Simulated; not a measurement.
# Lattice dynamics of GaBi (model cell, started as NiAs type), part 2 of 2

Aim: the vibrations of GaBi (model cell, started as NiAs type), their spectra, and whether the structure is stable.

DFT PBEsol, scalar-relativistic, plane waves, PAW; PAW set soft_1.

So far. Step 4 (Tight relaxation): The forces vanish by symmetry and the pressure is 0.002 GPa, within the tolerances set. The cell now holds 25.88 Å³/atom. Step 5 (Linear response at the zone centre): Before it was imposed, the acoustic sum rule was missed by 5.3e-5 eV/Å². Small misses are needed for a sound result but don't prove that mesh and cutoff are converged. The lowest optical mode is real, 56.1 cm⁻¹. The relaxed cell has a = 4.185, c = 6.826 Å (conventional setting).

The structure was built from a prototype and need not be the compound's stable phase.

**6. The dispersion**

Stability and thermal properties need the whole zone. Linear response on a 3×3×2 q mesh gives force constants as far as a supercell of that size would.

The input, input.yaml:

```yaml
crystal:
  lattice:
    - [4.1846519408, 0.0, 0.0]
    - [-2.0923259704, 3.6240148867, 0.0]
    - [0.0, 0.0, 6.8256204169]
  atoms:
    - { symbol: Ga, position: [0.0, 0.0, 0.0] }
    - { symbol: Ga, position: [0.0, 0.0, 0.5] }
    - { symbol: Bi, position: [0.3333333333, 0.6666666667, 0.25] }
    - { symbol: Bi, position: [0.6666666667, 0.3333333333, 0.75] }
kpoints:
  mp_grid: { grid: [12, 12, 6] }
hamiltonian:
  xc: pbesol
  pseudopotentials: { kind: paw, paw: { folder: soft_1 }, xc_functional: pbe }
scf:
  occupations: { method: methfessel_paxton, width: 0.2 }
output:
  eigenvalues: true
phonons:
  method: dfpt
  qmesh: [3, 3, 2]
  temperatures: { t_max: 1000, t_step: 50 }
  qpath:
    path:
      - [[0.0, 0.0, 0.0], [0.5, 0.0, 0.0], [0.33333333, 0.33333333, 0.0], [0.0, 0.0, 0.0], [0.0, 0.0, 0.5], [0.5, 0.0, 0.5], [0.33333333, 0.33333333, 0.5], [0.0, 0.0, 0.5]]
      - [[0.5, 0.0, 0.5], [0.5, 0.0, 0.0]]
      - [[0.33333333, 0.33333333, 0.5], [0.33333333, 0.33333333, 0.0]]
    npoints: 10
```

The run is started by

```console
dft run input.yaml --threads 4 --pin off --max-ram 10240MiB --backend cpu --events-out ev --progress --plain --runs-dir out
```

Numbers of over 12 decimals in the logs are rounded to 6 here.

The program printed:

```text
Warning: phonons: the dynamical matrix that this run interpolates holds no multipole term above the dipole-dipole one, and a site of this crystal is no centre of inversion, so its interpolated transverse optical and acoustic branches and sound speeds can stay off near Gamma, and the density of states and the thermodynamics with them. What a run solves at a wave vector of phonons.qpoints, Gamma apart, where the deck admits one, is free of this, and under fd what a larger phonons.supercell samples
[...]
Crystal: 4 atoms, lattice volume = 103.512 Å³
Basis set: ecut = 420 eV, 1985 PW (Γ), exchange–correlation on 60×60×96 points (8 copies of the dense FFT grid, shifted against one another)
Bands: 34, of which v1, the nominal top of the filled ones, is band 28 counted from 1 (27 counted from 0)
Symmetry: 24 space group operations
k-points: 76 of 864
[...]
SCF iter   1: F=—  HF=-31975.090620 eV  |F-HF|=—  |Δ(HF+E_count)|=         —  Δρ=2.21e-2  dr2=6.03e-1  ethr=3.10e-3  ⟨swp⟩=6.2  Hψ=10289  notcnv=0
[...]
SCF iter  12: F=-31974.890748 eV  HF=-31974.890748 eV  |F-HF|=3.64e-12  |Δ(HF+E_count)|=  2.55e-11  S|Δr|=    0.00e0  Δρ=2.40e-8  dr2=8.59e-13  ethr=1.00e-12  ⟨swp⟩=8.9  Hψ=12139  notcnv=0
SCF 1 converged in 12 iterations: F = -31974.890748 eV  dr2 = 8.59e-13
[...]
SCF iter   6: F=-31974.890748 eV  HF=-31974.890748 eV  |F-HF|=0.00e0  |Δ(HF+E_count)|=  7.28e-12  S|Δr|=    0.00e0  Δρ=9.08e-8  dr2=4.31e-12  ethr=1.00e-12  ⟨swp⟩=2.1  Hψ=5125  notcnv=0
SCF 2 converged in 6 iterations: F = -31974.890748 eV  dr2 = 4.31e-12
phonons: the bands overlap, so this run is a metal and interpolates without the dipole-dipole term. If the crystal is really an insulator or semiconductor, its LO-TO splitting is missing
NSCF: frozen V_eff on 76 k-points
[...]
DFPT response loops at q = (0, 0, 0) (fractional): preconditioner auto → Kerker (q_TF=auto, 2.463 Å⁻¹) (partly filled bands, converged f_vac=0.000); β = 1.00, the filter's whole step (`scf.mixing.beta` (0.50) is not read by the response loops under this deck's `scf.mixing.preconditioner`; to damp them name `kerker` or `kerker_dos`, under which they read `scf.mixing.beta`, and type it under 1.00, their step now; both keys bind the ground state too); Broyden in place of MSR1
[...]
SCF converged after 12 iterations
[...]
Free energy (F): -31974.890748 eV
[...]
Internal energy: -31974.887122 eV  (E = F + TS)
E sigma→0 (E₀):  -31974.889841 eV
Entropy (-TS):   -0.003626 eV (-0.907 meV/atom)
Fermi energy:    10.167223 eV
[...]
--- Band table (eV; the first three rows and the last of 76) ---
  k-point 0: bands = [... 24 lower, 10.0634, 10.0634, 10.6084, 10.7076, 10.7076, 11.6360, 13.4816, 13.4816, ... 2 higher]
  k-point 1: bands = [... 24 lower, 10.1092, 10.1092, 10.6317, 10.6735, 10.6735, 11.5334, 13.4636, 13.4636, ... 2 higher]
  k-point 2: bands = [... 24 lower, 10.2350, 10.2350, 10.5683, 10.5683, 10.7549, 11.2801, 13.4931, 13.4931, ... 2 higher]
  k-point 75: bands = [... 24 lower, 5.9404, 5.9404, 10.2521, 10.2521, 10.4181, 10.4181, 12.0872, 12.0872, ... 2 higher]
--- Phonons (Γ-DFPT): 4 representative perturbations + reference (Σ response iterations 13) ---
  ASR residual: 5.418e-6 → 0.000e0 eV/Å²; symmetrization residual: 2.203e-6 eV/Å²
  ASR residual per site (eV/Å²): 5.42e-6 5.42e-6 4.38e-6 4.38e-6
[...]
--- Phonons (arbitrary-q DFPT): 6 irreducible q on the 3×3×2 mesh ---
  q = [0.0000, 0.0000, 0.0000] (star 1, of the zone-centre solve; hermiticity 1.46e-6, symmetrization 9.28e-12): -0.00 -0.00 0.00 56.15 56.15 70.60 88.32 97.35 97.35 116.40 116.40 132.76
  q = [0.0000, 0.0000, -0.5000] (star 1, 4 solved perturbations in 590 linear systems a pass and spin channel, the states on 242 of 864 k-point pairs; hermiticity 4.56e-6, symmetrization 2.14e-11): 32.92 32.92 32.92 32.92 53.76 53.76 106.43 106.43 109.03 109.03 109.03 109.03
[...]
sum rule: each row above includes the acoustic sum rule's correction from the zone centre's row sums; it moved no ω² by more than (0.15 cm⁻¹)²
  mesh force constants: q→R imaginary residual 0.00e0; ASR residual 5.418e-6 → 0.000e0 eV/Å²; symmetrization residual 5.773e-15 eV/Å²
  interpolated dispersion: 93 rows × 12 modes
  density of states and harmonic sums: on the 18×18×10 q-mesh, interpolated from the force constants of a 3×3×2 supercell (no non-analytic term)
  largest difference from the sums on the solved wave vectors: F 2.12e-1 eV, S 2.61e-4 and C_V 4.90e-5 eV/K
  zero-point energy: 0.057891 eV/cell   skipped modes (ω ≤ 0): 16, of them read as no rigid motion or as one in doubt: 13 (4.167e-2 modes/cell left out, lowest -8.85 cm⁻¹)   left out of the sums: 3.55e-3 of the cell's modes: C_V's classical limit lies that fraction below 3 k_B per atom; for a crystal, a wire or a layer, F and S can be off by more, and a phonons.interpolated_qmesh denser along its periods is the remedy for the sampling
```

Wall time 25 min (4 threads of Arm Neoverse N1, shared host); peak memory 4 GiB.

Numbers from this step:

```yaml
sum_rule_residual_before_enforcement: 5.42e-6 eV/Å²
lowest_frequency_on_the_path: -8.847 cm⁻¹
highest_frequency_on_the_path_or_at_a_solved_wavevector: 132.8 cm⁻¹
lowest_mode_on_the_q_mesh_acoustic_modes_at_gamma_apart: -8.78 cm⁻¹
```

Frequencies (cm⁻¹) solved at each irreducible wavevector; negative means imaginary. Frequencies by wavevector, by row:

| q in reciprocal lattice units | star | mode 1 | mode 2 | mode 3 | mode 4 | mode 10 | mode 11 | mode 12 |
| --- | --- | --- | --- | --- | --- | --- | --- | --- |
| 0 0 0 | 1 | 0 | 0 | 0 | 56.1 | 116.4 | 116.4 | 132.8 |
| 0 0 -0.5 | 1 | 32.9 | 32.9 | 32.9 | 32.9 | 109 | 109 | 109 |
| 0 0.3333 0 | 6 | -2.6 | 25.2 | 34.6 | 49.3 | 121.2 | 126 | 126.7 |
| 0 0.3333 -0.5 | 6 | 20.4 | 20.4 | 41.5 | 41.5 | 115 | 121.8 | 121.8 |
| 0.3333 0.3333 0 | 2 | -8.8 | 43.8 | 43.8 | 57.9 | 118.4 | 118.4 | 130.1 |
| 0.3333 0.3333 -0.5 | 2 | 16.3 | 16.3 | 31.6 | 31.6 | 116 | 130.8 | 130.8 |

Interpolated from a 3×3×2 q mesh. The phonon branches at the labelled points (cm⁻¹):

| point | branch 1 | branch 2 | branch 3 | branch 4 | branch 9 | branch 10 | branch 11 | branch 12 |
| --- | --- | --- | --- | --- | --- | --- | --- | --- |
| Γ | 0 | 0 | 0 | 56 | 97 | 116 | 116 | 133 |
| M | -9 | 14 | 22 | 54 | 119 | 126 | 127 | 127 |
| K | -9 | 44 | 44 | 58 | 116 | 118 | 118 | 130 |
| Γ | 0 | 0 | 0 | 56 | 97 | 116 | 116 | 133 |
| A | 33 | 33 | 33 | 33 | 109 | 109 | 109 | 109 |
| L | 38 | 38 | 43 | 43 | 117 | 117 | 126 | 126 |
| H | 16 | 16 | 32 | 32 | 116 | 116 | 131 | 131 |
| A | 33 | 33 | 33 | 33 | 109 | 109 | 109 | 109 |
| jump to L | 38 | 38 | 43 | 43 | 117 | 117 | 126 | 126 |
| M | -9 | 14 | 22 | 54 | 119 | 126 | 127 | 127 |
| jump to H | 16 | 16 | 32 | 32 | 116 | 116 | 131 | 131 |
| K | -9 | 44 | 44 | 58 | 116 | 118 | 118 | 130 |

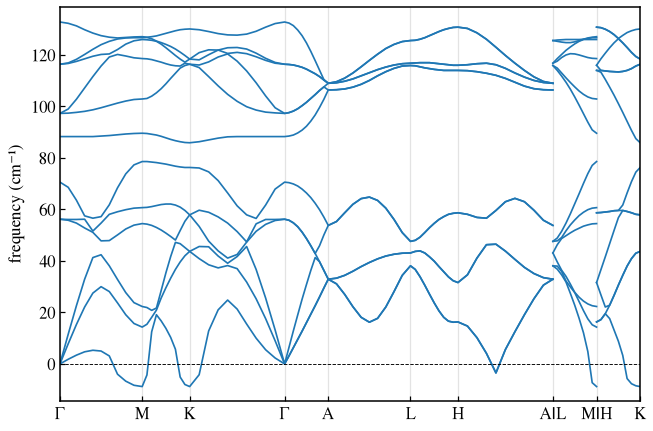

Phonon branches along the path.

The phonon density of states has structure finer than the step of the table below, so its rows give means over 10 cm⁻¹, whole bins alone (the curve runs from -9 to 133 cm⁻¹). Peaks (cm⁻¹: height): 39.0: 0.114, 57.0: 0.165, 119.0: 0.325, 125.0: 0.286.

Tetrahedra on a 18×18×10 mesh, mean over bins of 2 cm-1. Interpolated from a 3×3×2 q mesh. The phonon density of states by wavenumber; means over each step:

| wavenumber (cm⁻¹) | phonon density of states (1/cm⁻¹/cell) |
| --- | --- |
| 0 | 0.00798 |
| 10 | 0.0624 |
| 20 | 0.0809 |
| 30 | 0.0755 |
| 40 | 0.0861 |
| 50 | 0.118 |
| 60 | 0.139 |
| 70 | 0.0276 |
| 80 | 0.00233 |
| 90 | 0.0381 |
| 100 | 0.0652 |
| 110 | 0.138 |
| 120 | 0.258 |

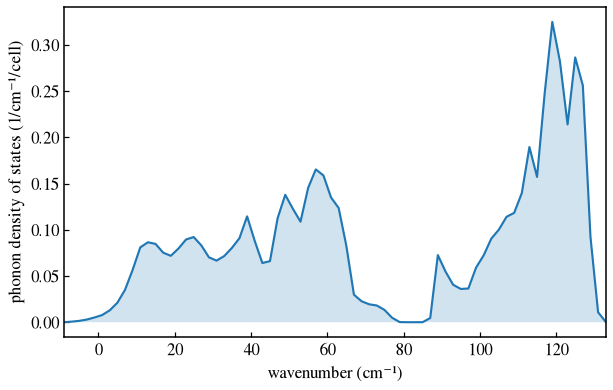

Phonon density of states, plotted against wavenumber.

Phonopy on the run's constants, 15x15x9 mesh, Gaussian sigma 2.0 cm-1. Interpolated from a 3×3×2 q mesh. Table of partial phonon density of states by wavenumber; read off at these points; values in 1/cm⁻¹/cell:

| wavenumber (cm⁻¹) | Bi | Ga |
| --- | --- | --- |
| -10.0 | 6.9e-4 | 3.2e-4 |
| 0.0 | 0.00307 | 0.00127 |
| 10.0 | 0.0451 | 0.0182 |
| 20.0 | 0.0545 | 0.0219 |
| 30.0 | 0.0600 | 0.0219 |
| 40.0 | 0.0696 | 0.0202 |
| 50.0 | 0.0999 | 0.0181 |
| 57.2 | 0.140 | 0.0126 |
| 60.0 | 0.131 | 0.0122 |
| 70.0 | 0.0208 | 0.00352 |
| 80.0 | 0.00210 | 3.0e-5 |
| 90.0 | 0.00741 | 0.0429 |
| 100.0 | 0.00823 | 0.0595 |
| 110.0 | 0.0177 | 0.114 |
| 120.0 | 0.0577 | 0.224 |
| 124.9 | 0.0692 | 0.182 |
| 130.0 | 0.0215 | 0.0553 |
| 140.0 | 0 | 0 |

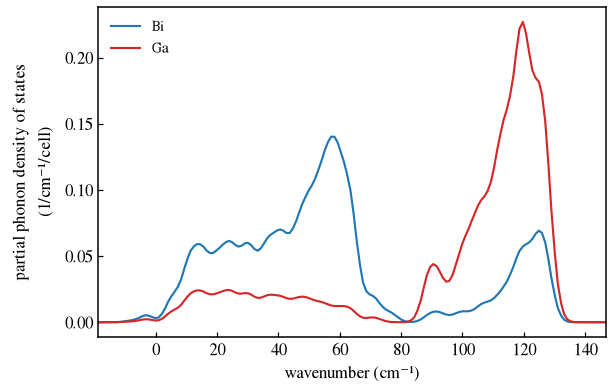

Partial phonon density of states, plotted against wavenumber.

Symmetry leaves 6 wavevectors to solve. The lowest mode among them, the acoustic zeros apart, lies at q = (0.333, 0.333, 0) and is slightly imaginary, 8.8i cm⁻¹, too near zero to call.

**7. Isotope substitution**

An isotope changes the mass and not the force constants, so no new electronic calculation is needed; the shifts show which modes move this element.

The same force constants with the mass of Ga changed from 69.723 to 70.925 u (phonopy, no LO-TO term). Both lists are sorted by frequency; levels can cross, so a row need not hold one and the same mode. Modes under 3 cm⁻¹ are left out. Isotope shifts, by row, the first 40 of 44 rows:

| q | rank | natural mass (cm⁻¹) | changed mass (cm⁻¹) |
| --- | --- | --- | --- |
| 0 0 0 | 4 | 56.15 | 56.15 |
| 0 0 0 | 5 | 56.15 | 56.15 |
| 0 0 0 | 6 | 70.6 | 70.6 |
| 0 0 0 | 7 | 88.32 | 87.76 |
| 0 0 0 | 8 | 97.35 | 96.52 |
| 0 0 0 | 9 | 97.35 | 96.52 |
| 0 0 0 | 10 | 116.4 | 115.7 |
| 0 0 0 | 11 | 116.4 | 115.7 |
| 0 0 0 | 12 | 132.8 | 131.6 |
| 0 0 -0.5 | 1 | 32.92 | 32.87 |
| 0 0 -0.5 | 2 | 32.92 | 32.87 |
| 0 0 -0.5 | 3 | 32.92 | 32.87 |
| 0 0 -0.5 | 4 | 32.92 | 32.87 |
| 0 0 -0.5 | 5 | 53.76 | 53.74 |
| 0 0 -0.5 | 6 | 53.76 | 53.74 |
| 0 0 -0.5 | 7 | 106.4 | 105.6 |
| 0 0 -0.5 | 8 | 106.4 | 105.6 |
| 0 0 -0.5 | 9 | 109 | 108.3 |
| 0 0 -0.5 | 10 | 109 | 108.3 |
| 0 0 -0.5 | 11 | 109 | 108.3 |
| 0 0 -0.5 | 12 | 109 | 108.3 |
| 0 0.3333 0 | 2 | 25.23 | 25.17 |
| 0 0.3333 0 | 3 | 34.6 | 34.51 |
| 0 0.3333 0 | 4 | 49.28 | 49.25 |
| 0 0.3333 0 | 5 | 58.76 | 58.76 |
| 0 0.3333 0 | 6 | 66.34 | 66.3 |
| 0 0.3333 0 | 7 | 88.93 | 88.25 |
| 0 0.3333 0 | 8 | 101 | 100.2 |
| 0 0.3333 0 | 9 | 120.4 | 119.5 |
| 0 0.3333 0 | 10 | 121.2 | 120.5 |
| 0 0.3333 0 | 11 | 126 | 125.2 |
| 0 0.3333 0 | 12 | 126.7 | 125.8 |
| 0 0.3333 -0.5 | 1 | 20.39 | 20.34 |
| 0 0.3333 -0.5 | 2 | 20.39 | 20.34 |
| 0 0.3333 -0.5 | 3 | 41.54 | 41.47 |
| 0 0.3333 -0.5 | 4 | 41.54 | 41.47 |
| 0 0.3333 -0.5 | 5 | 61.71 | 61.64 |
| 0 0.3333 -0.5 | 6 | 61.71 | 61.64 |
| 0 0.3333 -0.5 | 7 | 113 | 112.2 |
| 0 0.3333 -0.5 | 8 | 113 | 112.2 |

A mode of this element alone would shift by -0.85 %. The highest zone-centre frequency without the field goes from 132.8 to 131.6 cm⁻¹ (-0.9 %). The product of the frequency ratios over all optical modes at Γ is 0.956; the product rule, (m/m′)^(3k/2) (M′/M)^(3/2) with k = 2 such atoms and M the mass of the cell, gives 0.956.

**8. Outcome**

```yaml
space_group_after_relaxation_within_0p01_a: P6_3/mmc
volume_per_atom: 25.9 Å³
electronic_character: no gap on this mesh
highest_optical_mode_at_the_zone_centre_no_lo_to_term: 133 cm⁻¹
lowest_optical_zone_centre_mode: 56.1 cm⁻¹
lowest_mode_on_the_q_mesh_acoustic_modes_at_gamma_apart: -8.8 cm⁻¹
highest_frequency_on_the_path_or_at_a_solved_wavevector: 133 cm⁻¹
imaginary_modes_on_the_3x3x2_q_mesh: one or more, weakly
```

**Reading.** No mode is clearly imaginary at the 6 irreducible wavevectors solved, but the lowest, 8.8i cm⁻¹, is too near zero to call. The optical modes at Γ span 56 to 133 cm⁻¹. The highest mode in this list at Γ, 132.8 cm⁻¹, is mostly motion of Ga (100 % of the kinetic energy). With no gap, or one that is small against the smearing, the frequencies hang on the k mesh and the smearing, most of all near Kohn anomalies. Spin-orbit coupling is left out, which can matter for the heavy elements here. The PAW files were made for PBE and serve the other functionals too. The starting cell was built on a prototype and not taken from a measurement, so the phase need not exist. These are harmonic frequencies at zero temperature: anharmonic shifts, linewidths and thermal expansion are left out.

[Logs are printed without paths, hosts, clocks, repeated set-up lines and the standing remarks that a program may print on its own settings, such as how far it seeks lower states.]

[Hosts, paths, dates, database ids (printed as entryN), source tags and the programs' standing remarks are cut or masked in the printed files.]
